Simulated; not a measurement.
## SnNH$_{8}$F: molecular dynamics (part 2 of 5)

Continued. System: SnNH$_{8}$F. Method: RKS PBE-D4/def2-SVP. It belongs to a series of runs on one base structure; here: dynamics from the highest image of the converged band.

Geometry of the input (Å):
```
Sn -0.7915  -0.4823  -0.8783
H  0.8772  0.9307  -1.1149
H  0.2713  -1.5793  -1.6677
H  -2.0510  -1.4822  -0.1584
H  -1.6291  0.7182  -1.7931
H  0.9250  0.1824  1.0967
N  -0.2019  0.1870  1.1808
H  1.5251  0.6335  -0.4795
F  2.1640  0.1802  0.5208
H  -0.5214  1.1452  1.3781
H  -0.5679  -0.4334  1.9157
```

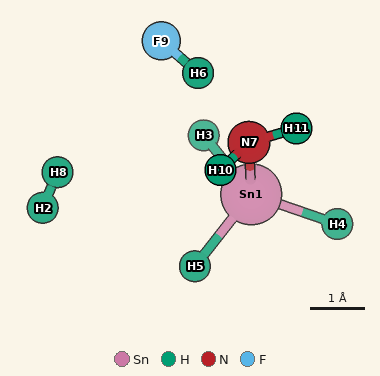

Fig. 1: The geometry at step 157 of the log (ball-and-stick view, seen at a tilt; atoms are numbered from 1 in the order of the input).

## The program's output, continued
```
md step   112: t =    56.00 fs  T =   485.4 K  F+E_penalty+E_count = -10159.10323219 eV  E_kin = 0.564670 eV  conserved = -10158.53856216 eV  (28 SCF iters, 3 dispersion substeps)
md step   113: t =    56.50 fs  T =   484.1 K  F+E_penalty+E_count = -10159.10156065 eV  E_kin = 0.563142 eV  conserved = -10158.53841866 eV  (28 SCF iters, 3 dispersion substeps)
md step   114: t =    57.00 fs  T =   483.2 K  F+E_penalty+E_count = -10159.10042634 eV  E_kin = 0.562083 eV  conserved = -10158.53834376 eV  (28 SCF iters, 3 dispersion substeps)
md step   115: t =    57.50 fs  T =   483.7 K  F+E_penalty+E_count = -10159.10099170 eV  E_kin = 0.562665 eV  conserved = -10158.53832695 eV  (28 SCF iters, 3 dispersion substeps)
md step   116: t =    58.00 fs  T =   485.9 K  F+E_penalty+E_count = -10159.10355516 eV  E_kin = 0.565217 eV  conserved = -10158.53833797 eV  (28 SCF iters, 3 dispersion substeps)
md step   117: t =    58.50 fs  T =   489.7 K  F+E_penalty+E_count = -10159.10799805 eV  E_kin = 0.569658 eV  conserved = -10158.53834039 eV  (28 SCF iters, 3 dispersion substeps)
md step   118: t =    59.00 fs  T =   495.1 K  F+E_penalty+E_count = -10159.11432929 eV  E_kin = 0.576018 eV  conserved = -10158.53831103 eV  (29 SCF iters, 3 dispersion substeps)
md step   119: t =    59.50 fs  T =   502.7 K  F+E_penalty+E_count = -10159.12303179 eV  E_kin = 0.584772 eV  conserved = -10158.53825931 eV  (28 SCF iters, 3 dispersion substeps)
md step   120: t =    60.00 fs  T =   512.9 K  F+E_penalty+E_count = -10159.13490806 eV  E_kin = 0.596672 eV  conserved = -10158.53823614 eV  (28 SCF iters, 3 dispersion substeps)
md step   121: t =    60.50 fs  T =   526.1 K  F+E_penalty+E_count = -10159.15031220 eV  E_kin = 0.611998 eV  conserved = -10158.53831423 eV  (28 SCF iters, 3 dispersion substeps)
md step   122: t =    61.00 fs  T =   541.1 K  F+E_penalty+E_count = -10159.16807712 eV  E_kin = 0.629535 eV  conserved = -10158.53854213 eV  (29 SCF iters, 3 dispersion substeps)
md step   123: t =    61.50 fs  T =   555.3 K  F+E_penalty+E_count = -10159.18485423 eV  E_kin = 0.645964 eV  conserved = -10158.53889040 eV  (29 SCF iters, 3 dispersion substeps)
md step   124: t =    62.00 fs  T =   564.3 K  F+E_penalty+E_count = -10159.19564897 eV  E_kin = 0.656419 eV  conserved = -10158.53922984 eV  (29 SCF iters, 3 dispersion substeps)
md step   125: t =    62.50 fs  T =   564.3 K  F+E_penalty+E_count = -10159.19583071 eV  E_kin = 0.656462 eV  conserved = -10158.53936875 eV  (28 SCF iters, 3 dispersion substeps)
md step   126: t =    63.00 fs  T =   554.3 K  F+E_penalty+E_count = -10159.18399233 eV  E_kin = 0.644839 eV  conserved = -10158.53915345 eV  (27 SCF iters, 3 dispersion substeps)
md step   127: t =    63.50 fs  T =   537.7 K  F+E_penalty+E_count = -10159.16409740 eV  E_kin = 0.625493 eV  conserved = -10158.53860406 eV  (27 SCF iters, 3 dispersion substeps)
md step   128: t =    64.00 fs  T =   521.7 K  F+E_penalty+E_count = -10159.14494143 eV  E_kin = 0.606956 eV  conserved = -10158.53798581 eV  (28 SCF iters, 3 dispersion substeps)
md step   129: t =    64.50 fs  T =   514.4 K  F+E_penalty+E_count = -10159.13605728 eV  E_kin = 0.598377 eV  conserved = -10158.53767990 eV  (28 SCF iters, 3 dispersion substeps)
md step   130: t =    65.00 fs  T =   519.4 K  F+E_penalty+E_count = -10159.14209831 eV  E_kin = 0.604212 eV  conserved = -10158.53788604 eV  (27 SCF iters, 3 dispersion substeps)
md step   131: t =    65.50 fs  T =   534.2 K  F+E_penalty+E_count = -10159.15993190 eV  E_kin = 0.621478 eV  conserved = -10158.53845353 eV  (28 SCF iters, 3 dispersion substeps)
md step   132: t =    66.00 fs  T =   551.6 K  F+E_penalty+E_count = -10159.18078528 eV  E_kin = 0.641747 eV  conserved = -10158.53903791 eV  (27 SCF iters, 3 dispersion substeps)
md step   133: t =    66.50 fs  T =   563.8 K  F+E_penalty+E_count = -10159.19531164 eV  E_kin = 0.655935 eV  conserved = -10158.53937712 eV  (27 SCF iters, 3 dispersion substeps)
md step   134: t =    67.00 fs  T =   565.8 K  F+E_penalty+E_count = -10159.19766152 eV  E_kin = 0.658255 eV  conserved = -10158.53940628 eV  (28 SCF iters, 3 dispersion substeps)
md step   135: t =    67.50 fs  T =   556.6 K  F+E_penalty+E_count = -10159.18673205 eV  E_kin = 0.647534 eV  conserved = -10158.53919786 eV  (28 SCF iters, 3 dispersion substeps)
md step   136: t =    68.00 fs  T =   538.4 K  F+E_penalty+E_count = -10159.16525790 eV  E_kin = 0.626389 eV  conserved = -10158.53886863 eV  (28 SCF iters, 3 dispersion substeps)
md step   137: t =    68.50 fs  T =   515.4 K  F+E_penalty+E_count = -10159.13807202 eV  E_kin = 0.599546 eV  conserved = -10158.53852571 eV  (28 SCF iters, 3 dispersion substeps)
md step   138: t =    69.00 fs  T =   491.8 K  F+E_penalty+E_count = -10159.11041348 eV  E_kin = 0.572170 eV  conserved = -10158.53824320 eV  (28 SCF iters, 3 dispersion substeps)
md step   139: t =    69.50 fs  T =   471.6 K  F+E_penalty+E_count = -10159.08670343 eV  E_kin = 0.548648 eV  conserved = -10158.53805535 eV  (29 SCF iters, 3 dispersion substeps)
md step   140: t =    70.00 fs  T =   457.3 K  F+E_penalty+E_count = -10159.06993402 eV  E_kin = 0.531969 eV  conserved = -10158.53796501 eV  (27 SCF iters, 3 dispersion substeps)
md step   141: t =    70.50 fs  T =   450.1 K  F+E_penalty+E_count = -10159.06155848 eV  E_kin = 0.523595 eV  conserved = -10158.53796398 eV  (29 SCF iters, 3 dispersion substeps)
md step   142: t =    71.00 fs  T =   450.0 K  F+E_penalty+E_count = -10159.06158977 eV  E_kin = 0.523541 eV  conserved = -10158.53804880 eV  (29 SCF iters, 3 dispersion substeps)
md step   143: t =    71.50 fs  T =   456.0 K  F+E_penalty+E_count = -10159.06866323 eV  E_kin = 0.530440 eV  conserved = -10158.53822345 eV  (28 SCF iters, 3 dispersion substeps)
md step   144: t =    72.00 fs  T =   465.5 K  F+E_penalty+E_count = -10159.08001823 eV  E_kin = 0.541528 eV  conserved = -10158.53848990 eV  (28 SCF iters, 3 dispersion substeps)
md step   145: t =    72.50 fs  T =   475.1 K  F+E_penalty+E_count = -10159.09154107 eV  E_kin = 0.552710 eV  conserved = -10158.53883139 eV  (28 SCF iters, 3 dispersion substeps)
md step   146: t =    73.00 fs  T =   480.5 K  F+E_penalty+E_count = -10159.09812873 eV  E_kin = 0.558940 eV  conserved = -10158.53918867 eV  (28 SCF iters, 3 dispersion substeps)
md step   147: t =    73.50 fs  T =   477.3 K  F+E_penalty+E_count = -10159.09471674 eV  E_kin = 0.555280 eV  conserved = -10158.53943720 eV  (28 SCF iters, 3 dispersion substeps)
md step   148: t =    74.00 fs  T =   463.2 K  F+E_penalty+E_count = -10159.07823840 eV  E_kin = 0.538836 eV  conserved = -10158.53940191 eV  (27 SCF iters, 3 dispersion substeps)
md step   149: t =    74.50 fs  T =   439.4 K  F+E_penalty+E_count = -10159.05017715 eV  E_kin = 0.511217 eV  conserved = -10158.53896042 eV  (28 SCF iters, 3 dispersion substeps)
md step   150: t =    75.00 fs  T =   412.5 K  F+E_penalty+E_count = -10159.01809262 eV  E_kin = 0.479869 eV  conserved = -10158.53822331 eV  (28 SCF iters, 3 dispersion substeps)
md step   151: t =    75.50 fs  T =   392.0 K  F+E_penalty+E_count = -10158.99361713 eV  E_kin = 0.456018 eV  conserved = -10158.53759870 eV  (29 SCF iters, 3 dispersion substeps)
md step   152: t =    76.00 fs  T =   385.7 K  F+E_penalty+E_count = -10158.98628243 eV  E_kin = 0.448751 eV  conserved = -10158.53753125 eV  (28 SCF iters, 3 dispersion substeps)
md step   153: t =    76.50 fs  T =   394.5 K  F+E_penalty+E_count = -10158.99708028 eV  E_kin = 0.458995 eV  conserved = -10158.53808563 eV  (29 SCF iters, 3 dispersion substeps)
md step   154: t =    77.00 fs  T =   411.4 K  F+E_penalty+E_count = -10159.01753341 eV  E_kin = 0.478652 eV  conserved = -10158.53888134 eV  (29 SCF iters, 3 dispersion substeps)
md step   155: t =    77.50 fs  T =   426.1 K  F+E_penalty+E_count = -10159.03520585 eV  E_kin = 0.495754 eV  conserved = -10158.53945195 eV  (28 SCF iters, 3 dispersion substeps)
md step   156: t =    78.00 fs  T =   430.7 K  F+E_penalty+E_count = -10159.04068095 eV  E_kin = 0.501101 eV  conserved = -10158.53957983 eV  (28 SCF iters, 3 dispersion substeps)
md step   157: t =    78.50 fs  T =   422.8 K  F+E_penalty+E_count = -10159.03114324 eV  E_kin = 0.491822 eV  conserved = -10158.53932075 eV  (28 SCF iters, 3 dispersion substeps)
md step   158: t =    79.00 fs  T =   404.9 K  F+E_penalty+E_count = -10159.00986637 eV  E_kin = 0.471007 eV  conserved = -10158.53885959 eV  (28 SCF iters, 3 dispersion substeps)
md step   159: t =    79.50 fs  T =   382.7 K  F+E_penalty+E_count = -10158.98353795 eV  E_kin = 0.445154 eV  conserved = -10158.53838428 eV  (28 SCF iters, 3 dispersion substeps)
md step   160: t =    80.00 fs  T =   362.2 K  F+E_penalty+E_count = -10158.95934235 eV  E_kin = 0.421315 eV  conserved = -10158.53802732 eV  (29 SCF iters, 3 dispersion substeps)
md step   161: t =    80.50 fs  T =   348.1 K  F+E_penalty+E_count = -10158.94280905 eV  E_kin = 0.404958 eV  conserved = -10158.53785077 eV  (29 SCF iters, 3 dispersion substeps)
md step   162: t =    81.00 fs  T =   342.9 K  F+E_penalty+E_count = -10158.93673950 eV  E_kin = 0.398885 eV  conserved = -10158.53785431 eV  (29 SCF iters, 3 dispersion substeps)
md step   163: t =    81.50 fs  T =   346.5 K  F+E_penalty+E_count = -10158.94113025 eV  E_kin = 0.403135 eV  conserved = -10158.53799546 eV  (29 SCF iters, 3 dispersion substeps)
md step   164: t =    82.00 fs  T =   357.2 K  F+E_penalty+E_count = -10158.95378675 eV  E_kin = 0.415569 eV  conserved = -10158.53821769 eV  (29 SCF iters, 3 dispersion substeps)
md step   165: t =    82.50 fs  T =   372.0 K  F+E_penalty+E_count = -10158.97120814 eV  E_kin = 0.432733 eV  conserved = -10158.53847509 eV  (29 SCF iters, 3 dispersion substeps)
md step   166: t =    83.00 fs  T =   387.3 K  F+E_penalty+E_count = -10158.98935316 eV  E_kin = 0.450607 eV  conserved = -10158.53874571 eV  (28 SCF iters, 3 dispersion substeps)
md step   167: t =    83.50 fs  T =   399.8 K  F+E_penalty+E_count = -10159.00407699 eV  E_kin = 0.465056 eV  conserved = -10158.53902051 eV  (28 SCF iters, 3 dispersion substeps)
md step   168: t =    84.00 fs  T =   405.8 K  F+E_penalty+E_count = -10159.01139379 eV  E_kin = 0.472130 eV  conserved = -10158.53926361 eV  (28 SCF iters, 3 dispersion substeps)
md step   169: t =    84.50 fs  T =   403.0 K  F+E_penalty+E_count = -10159.00813656 eV  E_kin = 0.468770 eV  conserved = -10158.53936628 eV  (28 SCF iters, 3 dispersion substeps)
md step   170: t =    85.00 fs  T =   390.6 K  F+E_penalty+E_count = -10158.99360243 eV  E_kin = 0.454432 eV  conserved = -10158.53917033 eV  (28 SCF iters, 3 dispersion substeps)
md step   171: t =    85.50 fs  T =   372.3 K  F+E_penalty+E_count = -10158.97171462 eV  E_kin = 0.433092 eV  conserved = -10158.53862239 eV  (28 SCF iters, 3 dispersion substeps)
md step   172: t =    86.00 fs  T =   355.4 K  F+E_penalty+E_count = -10158.95141163 eV  E_kin = 0.413445 eV  conserved = -10158.53796668 eV  (29 SCF iters, 3 dispersion substeps)
md step   173: t =    86.50 fs  T =   348.2 K  F+E_penalty+E_count = -10158.94276961 eV  E_kin = 0.405101 eV  conserved = -10158.53766843 eV  (29 SCF iters, 3 dispersion substeps)
md step   174: t =    87.00 fs  T =   354.4 K  F+E_penalty+E_count = -10158.95024233 eV  E_kin = 0.412254 eV  conserved = -10158.53798845 eV  (29 SCF iters, 3 dispersion substeps)
md step   175: t =    87.50 fs  T =   369.9 K  F+E_penalty+E_count = -10158.96899472 eV  E_kin = 0.430308 eV  conserved = -10158.53868664 eV  (29 SCF iters, 3 dispersion substeps)
md step   176: t =    88.00 fs  T =   386.0 K  F+E_penalty+E_count = -10158.98833081 eV  E_kin = 0.449058 eV  conserved = -10158.53927317 eV  (28 SCF iters, 3 dispersion substeps)
md step   177: t =    88.50 fs  T =   394.9 K  F+E_penalty+E_count = -10158.99881794 eV  E_kin = 0.459360 eV  conserved = -10158.53945777 eV  (28 SCF iters, 3 dispersion substeps)
md step   178: t =    89.00 fs  T =   393.3 K  F+E_penalty+E_count = -10158.99681291 eV  E_kin = 0.457532 eV  conserved = -10158.53928057 eV  (27 SCF iters, 3 dispersion substeps)
md step   179: t =    89.50 fs  T =   382.8 K  F+E_penalty+E_count = -10158.98423829 eV  E_kin = 0.445299 eV  conserved = -10158.53893941 eV  (27 SCF iters, 3 dispersion substeps)
md step   180: t =    90.00 fs  T =   367.2 K  F+E_penalty+E_count = -10158.96582890 eV  E_kin = 0.427227 eV  conserved = -10158.53860160 eV  (27 SCF iters, 3 dispersion substeps)
md step   181: t =    90.50 fs  T =   350.9 K  F+E_penalty+E_count = -10158.94659931 eV  E_kin = 0.408261 eV  conserved = -10158.53833810 eV  (29 SCF iters, 3 dispersion substeps)
md step   182: t =    91.00 fs  T =   337.4 K  F+E_penalty+E_count = -10158.93063564 eV  E_kin = 0.392482 eV  conserved = -10158.53815336 eV  (29 SCF iters, 3 dispersion substeps)
md step   183: t =    91.50 fs  T =   329.1 K  F+E_penalty+E_count = -10158.92087475 eV  E_kin = 0.382833 eV  conserved = -10158.53804141 eV  (29 SCF iters, 3 dispersion substeps)
md step   184: t =    92.00 fs  T =   327.6 K  F+E_penalty+E_count = -10158.91908683 eV  E_kin = 0.381070 eV  conserved = -10158.53801725 eV  (28 SCF iters, 3 dispersion substeps)
md step   185: t =    92.50 fs  T =   333.1 K  F+E_penalty+E_count = -10158.92560716 eV  E_kin = 0.387497 eV  conserved = -10158.53811059 eV  (29 SCF iters, 3 dispersion substeps)
md step   186: t =    93.00 fs  T =   344.3 K  F+E_penalty+E_count = -10158.93891432 eV  E_kin = 0.400577 eV  conserved = -10158.53833689 eV  (29 SCF iters, 3 dispersion substeps)
md step   187: t =    93.50 fs  T =   358.2 K  F+E_penalty+E_count = -10158.95544428 eV  E_kin = 0.416762 eV  conserved = -10158.53868185 eV  (26 SCF iters, 3 dispersion substeps)
md step   188: t =    94.00 fs  T =   370.3 K  F+E_penalty+E_count = -10158.96991395 eV  E_kin = 0.430824 eV  conserved = -10158.53908960 eV  (27 SCF iters, 3 dispersion substeps)
md step   189: t =    94.50 fs  T =   375.5 K  F+E_penalty+E_count = -10158.97632783 eV  E_kin = 0.436884 eV  conserved = -10158.53944351 eV  (27 SCF iters, 3 dispersion substeps)
md step   190: t =    95.00 fs  T =   369.9 K  F+E_penalty+E_count = -10158.96990096 eV  E_kin = 0.430346 eV  conserved = -10158.53955521 eV  (27 SCF iters, 3 dispersion substeps)
md step   191: t =    95.50 fs  T =   353.0 K  F+E_penalty+E_count = -10158.94991385 eV  E_kin = 0.410679 eV  conserved = -10158.53923495 eV  (27 SCF iters, 3 dispersion substeps)
md step   192: t =    96.00 fs  T =   329.9 K  F+E_penalty+E_count = -10158.92227620 eV  E_kin = 0.383780 eV  conserved = -10158.53849571 eV  (28 SCF iters, 3 dispersion substeps)
md step   193: t =    96.50 fs  T =   310.4 K  F+E_penalty+E_count = -10158.89884125 eV  E_kin = 0.361109 eV  conserved = -10158.53773178 eV  (29 SCF iters, 3 dispersion substeps)
md step   194: t =    97.00 fs  T =   304.1 K  F+E_penalty+E_count = -10158.89128227 eV  E_kin = 0.353764 eV  conserved = -10158.53751873 eV  (29 SCF iters, 3 dispersion substeps)
md step   195: t =    97.50 fs  T =   313.5 K  F+E_penalty+E_count = -10158.90276121 eV  E_kin = 0.364709 eV  conserved = -10158.53805223 eV  (29 SCF iters, 3 dispersion substeps)
md step   196: t =    98.00 fs  T =   332.1 K  F+E_penalty+E_count = -10158.92520475 eV  E_kin = 0.386296 eV  conserved = -10158.53890875 eV  (28 SCF iters, 3 dispersion substeps)
md step   197: t =    98.50 fs  T =   348.9 K  F+E_penalty+E_count = -10158.94537563 eV  E_kin = 0.405886 eV  conserved = -10158.53949008 eV  (28 SCF iters, 3 dispersion substeps)
md step   198: t =    99.00 fs  T =   356.0 K  F+E_penalty+E_count = -10158.95367294 eV  E_kin = 0.414127 eV  conserved = -10158.53954601 eV  (28 SCF iters, 3 dispersion substeps)
md step   199: t =    99.50 fs  T =   351.6 K  F+E_penalty+E_count = -10158.94821562 eV  E_kin = 0.408993 eV  conserved = -10158.53922239 eV  (28 SCF iters, 3 dispersion substeps)
these checks for a lower state are left out or cut short: starts, cluster_reference, orbital_swaps, neighbouring_geometries, increment
1075 factors; their error is unknown
mean field -10158.79506492 eV, -373.3288327571 hartree, gradient 1.5e-5 eV, S^2 0.000000; 0 other end points of the search recorded, 0 dependent functions left out
the calculation of the forces begins
reference -10158.79511014 eV, -373.3288344191 hartree; 23, 23 occupied and 71, 71 virtual orbitals, 1075 factors
1075 factors; their error is unknown
mean field evaluation 1632: about -10158.7951 eV, gradient 1.9e-3 eV
mean field -10158.79506492 eV, -373.3288327571 hartree, gradient 1.5e-5 eV, S^2 0.000000; 1 other end points of the search recorded, 0 dependent functions left out
the calculation of the forces begins
reference -10158.79511014 eV, -373.3288344191 hartree; 23, 23 occupied and 71, 71 virtual orbitals, 1075 factors
md step   200: t =   100.00 fs  T =   338.9 K  F+E_penalty+E_count = -10158.93309524 eV  E_kin = 0.394299 eV  conserved = -10158.53879661 eV  (28 SCF iters, 3 dispersion substeps)
```

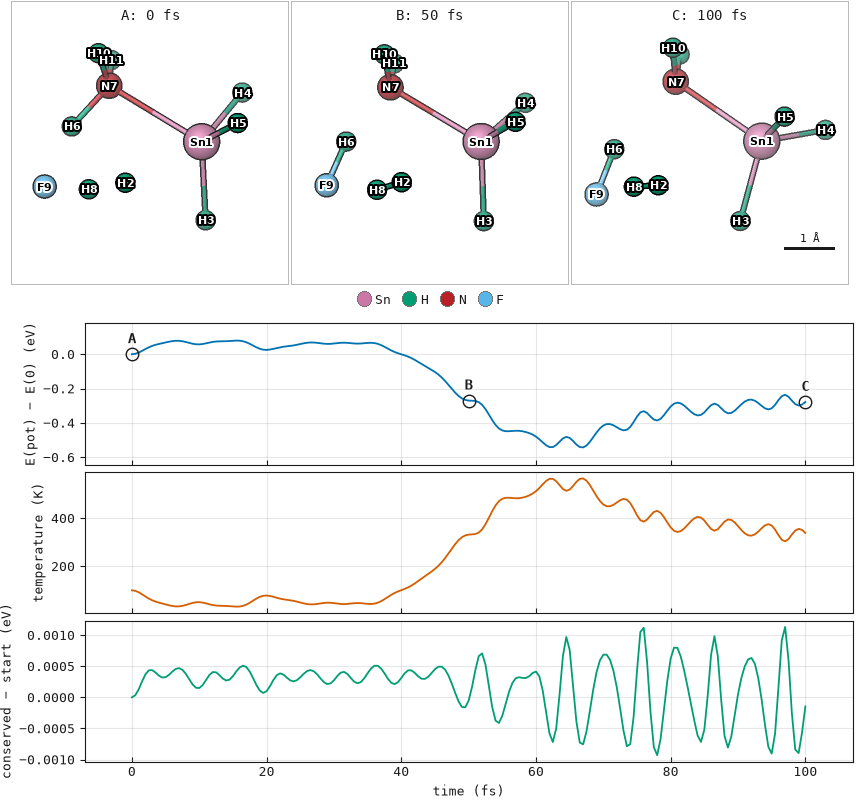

Fig. 2: Frames of the molecular dynamics (ball-and-stick, seen at a tilt) above the curves, on which the letters mark them. The trajectory kept here has 201 frames over 100 fs. The temperature starts at 100 K, ranges from 32 to 566 K and averages 423 K over the second half. The potential energy ends 0.278 eV below its first value. The conserved quantity stays within 0.0021 eV. After an unweighted best fit of the last frame on the first, the root-mean-square displacement is 1.12 Å, and H2 has moved furthest (2.28 Å).

```
Total energy: -10158.93314047 eV, -373.3339069401 hartree
Atom 0 at    -0.817132    -0.513594    -0.854568 Å, force    -0.223726    -0.066246     0.639746 eV/Å
Atom 1 at     1.551594     3.514380    -2.471443 Å, force    -0.243181     0.211722    -0.383278 eV/Å
Atom 2 at     0.605938    -1.227199    -1.452376 Å, force     0.272570     0.106291    -0.098983 eV/Å
Atom 3 at    -1.977687    -1.845261    -0.866927 Å, force     0.084267     0.423198     0.183798 eV/Å
Atom 4 at    -1.418738     0.884378    -1.684227 Å, force     0.106172    -0.123373    -0.008695 eV/Å
Atom 5 at     1.473392     0.203730     0.989501 Å, force     0.879534    -0.324958    -0.541790 eV/Å
Atom 6 at    -0.388058     0.261537     1.126666 Å, force     0.612144    -0.498643    -0.921595 eV/Å
Atom 7 at     1.907023     3.193751    -1.888404 Å, force     0.239564    -0.235243     0.398265 eV/Å
Atom 8 at     2.373137     0.026010     0.598166 Å, force    -1.470826     0.340980     0.571955 eV/Å
Atom 9 at    -0.782500     1.198352     1.176984 Å, force    -0.159967     0.559451    -0.058307 eV/Å
Atom 10 at    -0.865934    -0.253702     1.867085 Å, force    -0.096551    -0.393180     0.218885 eV/Å
Dipole moment:    -0.801311     0.065600     0.047941 e Å
```

## Trajectory as extended XYZ (Å, eV, eV/Å), 69 of the 201 frames kept, from step=0 to step=200
```
11
Properties=species:S:1:pos:R:3:forces:R:3 step=0 time_fs=0.0 energy=-10158.65498 temperature=100.0
Sn   -0.7915   -0.4823   -0.8783   -0.0008  -0.0007  -0.0013
H     0.8772    0.9307   -1.1149   -0.0001   0.0001  -0.0008
H     0.2713   -1.5793   -1.6677    0.0009   0.0007   0.0005
H    -2.0510   -1.4822   -0.1584    0.0007  -0.0001   0.0017
H    -1.6291    0.7182   -1.7931    0.0006   0.0011  -0.0003
H     0.9250    0.1824    1.0967    0.0020   0.0006  -0.0004
N    -0.2019    0.1870    1.1808   -0.0018  -0.0018   0.0014
H     1.5251    0.6335   -0.4795    0.0003  -0.0006   0.0020
F     2.1640    0.1802    0.5208   -0.0014   0.0002  -0.0019
H    -0.5214    1.1452    1.3781    0.0006   0.0001  -0.0005
H    -0.5679   -0.4334    1.9157   -0.0011   0.0003  -0.0005
```

Cost: the PBE-D4/def2-SVP dynamics run behind this (11 atoms in its input) took 5.5 min (wall time) on 2 threads of Arm Neoverse V1, with a peak memory of 0.13 GiB. Command: `dft run input.yaml --threads 2 --pin off --max-ram 3072MiB --backend cpu --events-out ev --progress --plain --runs-dir out`. The host was shared with other jobs. The program was a development build.
